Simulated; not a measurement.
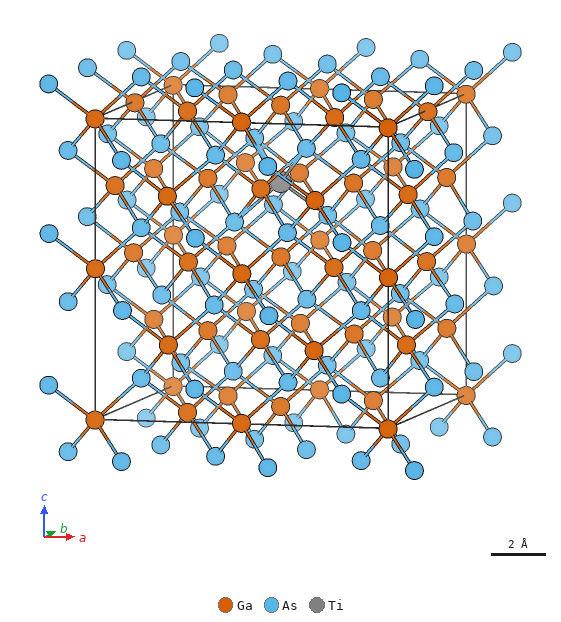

*The structure as given in the input (ball-and-stick view of the cell of the calculation, seen slightly off an axis; bonded neighbours outside the cell are drawn too). An atom can appear more than once, as a periodic image.*

Near neighbours in the periodic cell (some may lie outside the picture): Ga has 4 As at 2.38 to 2.52 Å; As has 4 Ga at 2.38 to 2.52 Å; As has 4 Ga at 2.41 to 2.50 Å and 1 Ti at 2.43 to 2.48 Å; Ti has 4 As at 2.43 to 2.48 Å.

Geometry relaxation, with input and output: Ga₃₂TiAs₃₂ (charge +2) (part 1 of 2)

- system: Ga₃₂TiAs₃₂ (defect cell, 65 atoms in the cell, total charge +2)
- method: DFT, PBEsol, PAW, plane waves

**Input**
```yaml
crystal:
  lattice:
    - [11.320000, 0.000000, 0.000000]
    - [0.000000, 11.320000, 0.000000]
    - [0.000000, 0.000000, 11.320000]
  atoms:
    - { symbol: Ga, position: [0.000641, 0.997140, 0.997908] }
    - { symbol: Ga, position: [0.001268, 0.999886, 0.500163] }
    - { symbol: Ga, position: [0.002111, 0.502049, 0.995138] }
    - { symbol: Ga, position: [0.998633, 0.497779, 0.497682] }
    - { symbol: Ga, position: [0.500494, 0.996764, 0.001957] }
    - { symbol: Ga, position: [0.500804, 0.999796, 0.498348] }
    - { symbol: Ga, position: [0.499758, 0.501278, 0.001830] }
    - { symbol: Ga, position: [0.500716, 0.501197, 0.498318] }
    - { symbol: Ga, position: [0.248951, 0.248965, 0.002820] }
    - { symbol: Ga, position: [0.251898, 0.249100, 0.501890] }
    - { symbol: Ga, position: [0.253112, 0.752741, 0.001371] }
    - { symbol: Ga, position: [0.249422, 0.751804, 0.499448] }
    - { symbol: Ga, position: [0.751305, 0.249542, 0.996465] }
    - { symbol: Ga, position: [0.748758, 0.249525, 0.498561] }
    - { symbol: Ga, position: [0.749788, 0.749920, 0.000858] }
    - { symbol: Ga, position: [0.747966, 0.748152, 0.499401] }
    - { symbol: Ga, position: [0.250092, 0.999692, 0.254196] }
    - { symbol: Ga, position: [0.246477, 0.999654, 0.748148] }
    - { symbol: Ga, position: [0.251189, 0.501912, 0.245998] }
    - { symbol: Ga, position: [0.250457, 0.503641, 0.751427] }
    - { symbol: Ga, position: [0.747486, 0.000606, 0.250403] }
    - { symbol: Ga, position: [0.749484, 0.003494, 0.748702] }
    - { symbol: Ga, position: [0.751295, 0.499289, 0.249790] }
    - { symbol: Ga, position: [0.748488, 0.501532, 0.750607] }
    - { symbol: Ga, position: [0.995931, 0.250501, 0.248712] }
    - { symbol: Ga, position: [0.001192, 0.251951, 0.747935] }
    - { symbol: Ga, position: [0.000358, 0.750667, 0.248320] }
    - { symbol: Ga, position: [0.999901, 0.750684, 0.748910] }
    - { symbol: Ga, position: [0.497740, 0.250406, 0.251494] }
    - { symbol: Ga, position: [0.498969, 0.251421, 0.752157] }
    - { symbol: Ga, position: [0.500447, 0.750953, 0.250177] }
    - { symbol: Ga, position: [0.497596, 0.750605, 0.748724] }
    - { symbol: As, position: [0.123931, 0.126061, 0.126498] }
    - { symbol: As, position: [0.123506, 0.126745, 0.625909] }
    - { symbol: As, position: [0.125945, 0.625079, 0.122168] }
    - { symbol: As, position: [0.121926, 0.627030, 0.621931] }
    - { symbol: As, position: [0.625042, 0.125086, 0.127852] }
    - { symbol: As, position: [0.622673, 0.126595, 0.624346] }
    - { symbol: As, position: [0.625213, 0.627080, 0.128270] }
    - { symbol: As, position: [0.627008, 0.626789, 0.626063] }
    - { symbol: As, position: [0.372357, 0.371506, 0.129478] }
    - { symbol: As, position: [0.376337, 0.374302, 0.624427] }
    - { symbol: As, position: [0.373693, 0.873641, 0.125728] }
    - { symbol: As, position: [0.375722, 0.874646, 0.626648] }
    - { symbol: As, position: [0.874348, 0.373439, 0.121901] }
    - { symbol: As, position: [0.872680, 0.377456, 0.627261] }
    - { symbol: As, position: [0.874901, 0.874505, 0.123890] }
    - { symbol: As, position: [0.876528, 0.872989, 0.627155] }
    - { symbol: As, position: [0.372594, 0.127160, 0.376771] }
    - { symbol: As, position: [0.377090, 0.128088, 0.874290] }
    - { symbol: As, position: [0.375684, 0.619778, 0.374204] }
    - { symbol: As, position: [0.377391, 0.627761, 0.875149] }
    - { symbol: As, position: [0.875229, 0.122839, 0.373396] }
    - { symbol: As, position: [0.874223, 0.126027, 0.875043] }
    - { symbol: As, position: [0.874459, 0.625344, 0.374089] }
    - { symbol: As, position: [0.875995, 0.625734, 0.874479] }
    - { symbol: As, position: [0.128105, 0.373790, 0.375070] }
    - { symbol: As, position: [0.124538, 0.373365, 0.877231] }
    - { symbol: As, position: [0.126751, 0.874787, 0.379133] }
    - { symbol: As, position: [0.122822, 0.876405, 0.877232] }
    - { symbol: As, position: [0.623008, 0.374579, 0.375746] }
    - { symbol: As, position: [0.621972, 0.372267, 0.876595] }
    - { symbol: As, position: [0.626079, 0.876509, 0.376115] }
    - { symbol: As, position: [0.622565, 0.875686, 0.872042] }
    - { symbol: Ti, position: [0.500540, 0.498771, 0.747906] }
  symmetry: { detect: false }
kpoints:
  mp_grid: { grid: [1, 1, 1], shift: [0.25, 0.25, 0.25] }
hamiltonian:
  xc: pbesol
total_charge: 2
scf:
  occupations: { method: fermi_dirac, width: 0.01 }
relax:
  f_tol: 0.03
  max_steps: 80
  escape_saddle: false
  adjacent_minimum: "off"
output:
  forces: true
  eigenvalues: true
  populations: true
  charged_corrections: { epsilon: 12.9 }
```

Hardware: 1 × NVIDIA H100 80GB HBM3, 4 threads of AMD EPYC, 45 GiB of memory available, shared host.

Command:
```bash
dft run in.yaml --threads 4 --pin off --max-ram 42750MiB --runs-dir r --events-out ev --progress --plain --backend cuda --devices 0, --max-vram 37GiB
```

**What the program printed**
```
Pseudopotentials: kind: paw
Functional definition: PBEsol
  exchange = pbesol_x
  correlation = pbesol_c
Crystal: 65 atoms, lattice volume = 1450.572 Å³
Basis set: ecut = 420 eV, 28353 PW (Γ), exchange–correlation on 160×160×160 points (8 copies of the dense FFT grid, shifted against one another)
Bands: 544, of which v1, the nominal top of the filled ones, is band 453 counted from 1 (452 counted from 0)
Symmetry: 1 space group operations
k-points: 1
Non-local potential: Ga, projectors of the file, l = 0: 2, l = 1: 2, l = 2: 3, l = 3: 1
Non-local potential: As, projectors of the file, l = 0: 2, l = 1: 2, l = 2: 3, l = 3: 1
Non-local potential: Ti, projectors of the file, l = 0: 3, l = 1: 2, l = 2: 3, l = 3: 1
PAW form: soft (Blöchl's): semilocal exchange-correlation on the pseudo side does not see the compensation charge
PAW frozen core: Ga, regenerated for the run's functional, and the local potential with it (the file was generated under x = pbe(κ = 0.804, μ = 0.2195149727645171), c = pbe(β = 0.06672455060314922))
PAW frozen core: As, regenerated for the run's functional, and the local potential with it (the file was generated under x = pbe(κ = 0.804, μ = 0.2195149727645171), c = pbe(β = 0.06672455060314922))
PAW frozen core: Ti, regenerated for the run's functional, and the local potential with it (the file was generated under x = pbe(κ = 0.804, μ = 0.2195149727645171), c = pbe(β = 0.06672455060314922))
PAW one-centre angular grid: Ga, 590 points (default); XC on 64 Gauss nodes
PAW one-centre angular grid: As, 590 points (default); XC on 64 Gauss nodes
PAW one-centre angular grid: Ti, 590 points (default); XC on 64 Gauss nodes
Initial density: superposition of atomic densities (neutral atoms scaled as one to the charged cell's electrons: chi_scale 0, normalization atom), corrected by the library's trained network
Initial wavefunctions: pseudopotential atomic-orbital guess
Functional: x = pbesol(κ = 0.804, μ = 0.12345679012345678), c = pbesol(β = 0.046)
SCF iter   1: F=—  HF=-276308.115042 eV  |F-HF|=—  |Δ(HF+E_count)|=         —  Δρ=9.52e-3  dr2=8.91e-1  ethr=1.77e-3  ⟨swp⟩=6.0  Hψ=2097  notcnv=0
preconditioner: auto → Resta (q_TF=auto, 2.522 Å⁻¹)  ε∞=3.6  [insulator: Δε(μ)=0.247 eV  Ē_g=14.410 eV  σ=0.010 eV  W_gap=1.00  n_scr=388 (ndim 8)  ℏωp=23.4 eV  f_vac=0.084  D(μ)=0.00/eV (n_scr^D=0)  ε∞_Penn≈3.6]
SCF iter   2: F=—  HF=-276307.837581 eV  |F-HF|=—  |Δ(HF+E_count)|=   2.77e-1  Δρ=4.38e-3  dr2=2.18e-1  ethr=9.83e-5  ⟨swp⟩=2.0  Hψ=1085  notcnv=0  defer=85
SCF iter   3: F=—  HF=-276307.866258 eV  |F-HF|=—  |Δ(HF+E_count)|=   2.87e-2  Δρ=5.79e-3  dr2=1.36e0  ethr=2.41e-5  ⟨swp⟩=4.0  Hψ=927  notcnv=0  defer=85  recentre
SCF iter   4: F=—  HF=-276307.783177 eV  |F-HF|=—  |Δ(HF+E_count)|=   8.31e-2  Δρ=2.03e-3  dr2=1.25e-1  ethr=2.41e-5  ⟨swp⟩=3.0  Hψ=1101  notcnv=0  defer=79
SCF iter   5: F=—  HF=-276307.778497 eV  |F-HF|=—  |Δ(HF+E_count)|=   4.68e-3  Δρ=6.59e-4  dr2=4.45e-3  ethr=1.38e-5  ⟨swp⟩=2.0  Hψ=930  notcnv=0  defer=79
SCF iter   6: F=—  HF=-276307.781257 eV  |F-HF|=—  |Δ(HF+E_count)|=   2.76e-3  Δρ=7.10e-4  dr2=4.00e-3  ethr=4.91e-7  ⟨swp⟩=2.0  Hψ=930  notcnv=0  defer=79
SCF iter   7: F=—  HF=-276307.781025 eV  |F-HF|=—  |Δ(HF+E_count)|=   2.32e-4  Δρ=2.50e-4  dr2=5.37e-4  ethr=4.41e-7  ⟨swp⟩=2.0  Hψ=997  notcnv=0  defer=79
SCF iter   8: F=—  HF=-276307.780999 eV  |F-HF|=—  |Δ(HF+E_count)|=   2.62e-5  Δρ=7.95e-5  dr2=9.39e-5  ethr=5.92e-8  ⟨swp⟩=2.0  Hψ=918  notcnv=0  defer=79
SCF iter   9: F=-276307.781010 eV  HF=-276307.781004 eV  |F-HF|=5.83e-6  |Δ(HF+E_count)|=   5.41e-6  Δρ=3.06e-5  dr2=1.31e-5  ethr=2.48e-9  ⟨swp⟩=7.0  Hψ=2879  notcnv=0
SCF 1 converged in 9 iterations: F = -276307.781010 eV  dr2 = 1.31e-5
  greatest PAW one-centre occupation: 0.999 electrons in one spin orbital (limit 2), on the As atom at site 61 (counted from 0), in its partial waves of l = 2
relax step   1: F+E_penalty+E_count = -276307.78100992 eV  Δ(F+E_penalty+E_count) = +0.000e0 eV  max|allowed force component| = 1.375e0 eV/Å  Δτ_max = 0.0000 Å  (9 SCF iters, dr2 threshold 2.25e-5 eV, accepted)
Initial density: handed on by an earlier stage of this run
Initial wavefunctions: those handed on with the density
iter 1 solved again at ethr=1.76e-4 eV; its pass at ethr=3.10e-3 eV (dr2=1.60e0 eV) is discarded
SCF iter   1: F=—  HF=-276308.975643 eV  |F-HF|=—  |Δ(HF+E_count)|=         —  Δρ=9.44e-3  dr2=1.55e0  ethr=1.76e-4  ⟨swp⟩=2.0  Hψ=1743  notcnv=0  defer=82
preconditioner: auto → Resta (q_TF=auto, 2.522 Å⁻¹)  ε∞=3.7  [insulator: Δε(μ)=0.217 eV  Ē_g=14.237 eV  σ=0.010 eV  W_gap=1.00  n_scr=388 (ndim 8)  ℏωp=23.4 eV  f_vac=0.072  D(μ)=0.01/eV (n_scr^D=0)  ε∞_Penn≈3.7]
SCF iter   2: F=—  HF=-276309.291834 eV  |F-HF|=—  |Δ(HF+E_count)|=   3.16e-1  Δρ=1.50e-2  dr2=8.15e0  ethr=1.71e-4  ⟨swp⟩=3.0  Hψ=934  notcnv=0  defer=82  recentre
SCF iter   3: F=—  HF=-276308.882596 eV  |F-HF|=—  |Δ(HF+E_count)|=   4.09e-1  Δρ=6.52e-3  dr2=6.32e-1  ethr=1.71e-4  ⟨swp⟩=3.0  Hψ=1089  notcnv=0  defer=85
SCF iter   4: F=—  HF=-276308.826624 eV  |F-HF|=—  |Δ(HF+E_count)|=   5.60e-2  Δρ=2.74e-3  dr2=4.29e-2  ethr=6.97e-5  ⟨swp⟩=4.0  Hψ=537  notcnv=0  defer=85
SCF iter   5: F=—  HF=-276308.822131 eV  |F-HF|=—  |Δ(HF+E_count)|=   4.49e-3  Δρ=4.22e-4  dr2=2.51e-3  ethr=4.74e-6  ⟨swp⟩=2.0  Hψ=1003  notcnv=0  defer=85
SCF iter   6: F=—  HF=-276308.821788 eV  |F-HF|=—  |Δ(HF+E_count)|=   3.43e-4  Δρ=1.90e-4  dr2=4.86e-4  ethr=2.77e-7  ⟨swp⟩=2.0  Hψ=917  notcnv=0  defer=85
SCF iter   7: F=-276308.821731 eV  HF=-276308.821767 eV  |F-HF|=3.65e-5  |Δ(HF+E_count)|=   2.11e-5  Δρ=5.71e-5  dr2=6.71e-5  ethr=1.10e-8  ⟨swp⟩=7.0  Hψ=2594  notcnv=0
SCF 2 converged in 7 iterations: F = -276308.821731 eV  dr2 = 6.71e-5
  greatest PAW one-centre occupation: 0.999 electrons in one spin orbital (limit 2), on the As atom at site 39 (counted from 0), in its partial waves of l = 2
relax step   2: F+E_penalty+E_count = -276308.82173051 eV  Δ(F+E_penalty+E_count) = -1.041e0 eV  max|allowed force component| = 2.610e-1 eV/Å  Δτ_max = 0.1587 Å  (7 SCF iters, dr2 threshold 1.00e-4 eV, accepted)
SCF iter   1: F=—  HF=-276308.880002 eV  |F-HF|=—  |Δ(HF+E_count)|=         —  Δρ=2.05e-3  dr2=2.75e-2  ethr=1.09e-4  ⟨swp⟩=3.0  Hψ=780  notcnv=0  defer=82
preconditioner: auto → Resta (q_TF=auto, 2.522 Å⁻¹)  ε∞=3.7  [insulator: Δε(μ)=0.223 eV  Ē_g=14.218 eV  σ=0.010 eV  W_gap=1.00  n_scr=388 (ndim 8)  ℏωp=23.4 eV  f_vac=0.073  D(μ)=0.01/eV (n_scr^D=0)  ε∞_Penn≈3.7]
SCF iter   2: F=—  HF=-276308.875371 eV  |F-HF|=—  |Δ(HF+E_count)|=   4.63e-3  Δρ=1.01e-3  dr2=5.77e-3  ethr=3.04e-6  ⟨swp⟩=2.0  Hψ=925  notcnv=0  defer=82
SCF iter   3: F=—  HF=-276308.877773 eV  |F-HF|=—  |Δ(HF+E_count)|=   2.40e-3  Δρ=6.78e-4  dr2=1.68e-2  ethr=6.37e-7  ⟨swp⟩=2.0  Hψ=924  notcnv=0  defer=82  recentre
SCF iter   4: F=—  HF=-276308.878897 eV  |F-HF|=—  |Δ(HF+E_count)|=   1.12e-3  Δρ=3.31e-4  dr2=3.64e-3  ethr=6.37e-7  ⟨swp⟩=3.0  Hψ=926  notcnv=0  defer=82
SCF iter   5: F=—  HF=-276308.877360 eV  |F-HF|=—  |Δ(HF+E_count)|=   1.54e-3  Δρ=6.68e-5  dr2=6.93e-5  ethr=4.02e-7  ⟨swp⟩=2.0  Hψ=763  notcnv=0  defer=82
SCF iter   6: F=—  HF=-276308.877365 eV  |F-HF|=—  |Δ(HF+E_count)|=   4.60e-6  Δρ=1.68e-5  dr2=5.19e-6  ethr=7.65e-9  ⟨swp⟩=2.0  Hψ=835  notcnv=0  defer=82
SCF iter   7: F=-276308.877365 eV  HF=-276308.877365 eV  |F-HF|=1.82e-7  |Δ(HF+E_count)|=   1.17e-7  Δρ=6.60e-6  dr2=7.34e-7  ethr=4.70e-10  ⟨swp⟩=10.0  Hψ=2356  notcnv=0
SCF 3 converged in 7 iterations: F = -276308.877365 eV  dr2 = 7.34e-7
  greatest PAW one-centre occupation: 0.999 electrons in one spin orbital (limit 2), on the As atom at site 51 (counted from 0), in its partial waves of l = 2
relax step   3: F+E_penalty+E_count = -276308.87736514 eV  Δ(F+E_penalty+E_count) = -5.563e-2 eV  max|allowed force component| = 6.578e-2 eV/Å  Δτ_max = 0.0392 Å  (7 SCF iters, dr2 threshold 4.26e-6 eV, accepted)
SCF iter   1: F=—  HF=-276308.880975 eV  |F-HF|=—  |Δ(HF+E_count)|=         —  Δρ=8.56e-4  dr2=6.20e-3  ethr=5.15e-6  ⟨swp⟩=3.0  Hψ=937  notcnv=0  defer=82
preconditioner: auto → Resta (q_TF=auto, 2.522 Å⁻¹)  ε∞=3.7  [insulator: Δε(μ)=0.233 eV  Ē_g=14.214 eV  σ=0.010 eV  W_gap=1.00  n_scr=388 (ndim 8)  ℏωp=23.4 eV  f_vac=0.073  D(μ)=0.00/eV (n_scr^D=0)  ε∞_Penn≈3.7]
SCF iter   2: F=—  HF=-276308.881070 eV  |F-HF|=—  |Δ(HF+E_count)|=   9.58e-5  Δρ=7.37e-4  dr2=1.52e-2  ethr=6.84e-7  ⟨swp⟩=2.0  Hψ=1088  notcnv=0  defer=82  recentre
SCF iter   3: F=—  HF=-276308.882424 eV  |F-HF|=—  |Δ(HF+E_count)|=   1.35e-3  Δρ=5.95e-4  dr2=5.87e-3  ethr=6.84e-7  ⟨swp⟩=2.0  Hψ=924  notcnv=0  defer=82
SCF iter   4: F=—  HF=-276308.883996 eV  |F-HF|=—  |Δ(HF+E_count)|=   1.57e-3  Δρ=2.99e-4  dr2=4.24e-4  ethr=6.48e-7  ⟨swp⟩=2.0  Hψ=540  notcnv=0  defer=82
SCF iter   5: F=—  HF=-276308.880052 eV  |F-HF|=—  |Δ(HF+E_count)|=   3.94e-3  Δρ=2.14e-5  dr2=7.68e-6  ethr=4.68e-8  ⟨swp⟩=2.0  Hψ=751  notcnv=0  defer=82
SCF iter   6: F=—  HF=-276308.882539 eV  |F-HF|=—  |Δ(HF+E_count)|=   2.49e-3  Δρ=6.45e-6  dr2=9.24e-7  ethr=8.48e-10  ⟨swp⟩=2.0  Hψ=915  notcnv=0  defer=82
SCF iter   7: F=-276308.882539 eV  HF=-276308.882539 eV  |F-HF|=1.73e-8  |Δ(HF+E_count)|=   2.91e-9  Δρ=2.15e-6  dr2=8.02e-8  ethr=1.10e-11  ⟨swp⟩=8.0  Hψ=2470  notcnv=0
SCF 4 converged in 7 iterations: F = -276308.882539 eV  dr2 = 8.02e-8
relax step   4: F+E_penalty+E_count = -276308.88253915 eV  Δ(F+E_penalty+E_count) = -5.174e-3 eV  max|allowed force component| = 1.984e-2 eV/Å  Δτ_max = 0.0166 Å  (7 SCF iters, accepted)
```

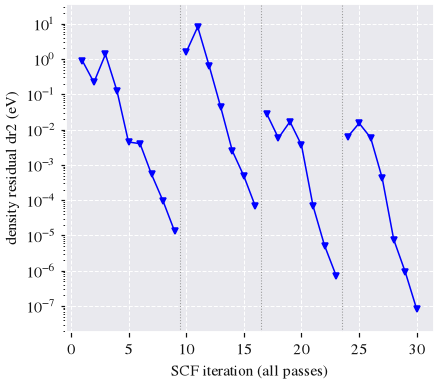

*Convergence of the self-consistent field: density residual dr2 against the SCF iteration. The dotted lines part the SCF passes of the relaxation: geometry steps, rejected trials and re-solves on a re-selected basis.*

The passes take 9, 7, 7 and 7 iterations.

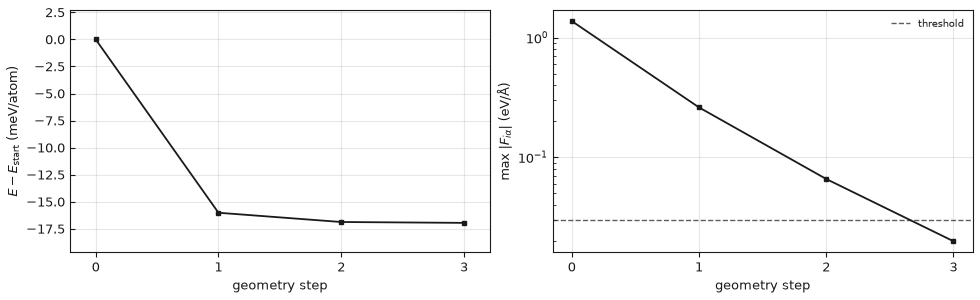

*Progress of the relaxation, step by step (the first geometry is step 0 here and step 1 in the log).*

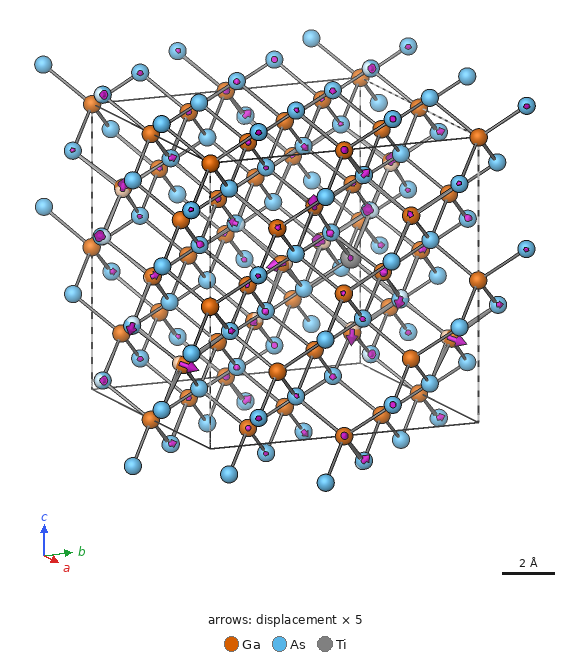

*Start (faint) and end (solid) with the displacements as pink arrows, magnified 5 times (ball-and-stick view of the cell of the calculation (origin shifted), with bonded neighbours outside it, seen slightly off an axis).*

The largest moves, 0.17 Å, are those of Ga16 and Ga30. Largest moves by element: Ga 0.17 Å, As 0.13 Å, Ti 0.04 Å. The cell stays as it was. Distances before and after: Ga32–As52 2.415 → 2.545 Å, Ga16–As40 2.412 → 2.540 Å, Ga24–As40 2.427 → 2.547 Å, Ga13–As62 2.432 → 2.542 Å. Among the angles that change: As36–Ga20–As58 109.5° → 115.2°, As42–Ga30–As62 110.6° → 105.2°, Ga11–As43–Ga17 110.7° → 105.6°. Over 3 geometry steps the energy falls by 16.9 meV per atom. Largest force component: 1.4 eV/Å at the start, 0.02 eV/Å at the end. (Atoms are counted from 1 in the order of the input.)

The PBEsol relaxation behind this (65 atoms in its input) took 8.4 s on one NVIDIA H100 GPU, with 4 threads of AMD EPYC 7R13. The machine was shared, and the program was a development build.
